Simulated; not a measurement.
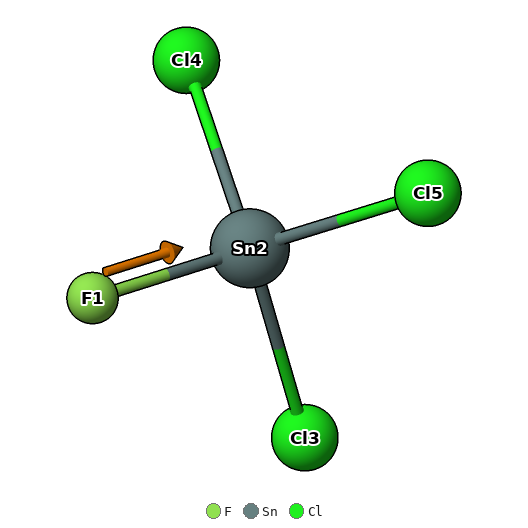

The arrows show one normal mode. Harmonic vibrations computed with RKS PBE0-D4/def2-TZVP, core potentials on Sn at a stationary point of the same level.

What kind of motion is it?

Mostly Sn–F stretching.

Estimate its harmonic wavenumber.

654 cm⁻¹; it is mode 9 of 9 counted from the lowest.

The PBE0-D4/def2-TZVP vibrational analysis behind this (5 atoms in its input) took 26 s on one NVIDIA H100 GPU, with 4 threads of AMD EPYC 7R13. The host and GPU were shared, so the time is rough. The program was a development build.
